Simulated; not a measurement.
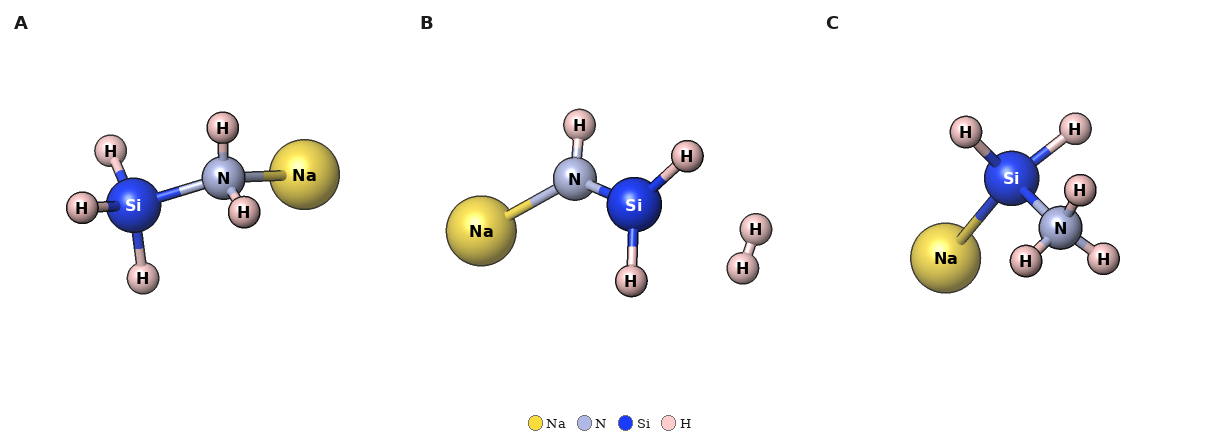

3 stationary structures of one formula. State: charge +1, singlet. Geometries: PBE0-D4/def2-TZVP. Electronic energies: RHF-CCSD(T) (frozen core)/def2-TZVPP, without zero-point energy. No frequency run is at hand to confirm each as a minimum. Each is one conformer, not always the lowest.

Rank them by energy, lowest first.

Answer. A is lowest (Cs); C lies 23.4 kcal/mol above it (Cs), B lies 44.3 kcal/mol above it.

Cost: 3 timed runs behind this (CCSD(T)/def2-TZVPP; inputs of 8 atoms) needed 9.5 to 10 s of wall time each, on 2 threads of AMD EPYC 9R45. The hosts were shared, so the times are rough. The program was a development build.
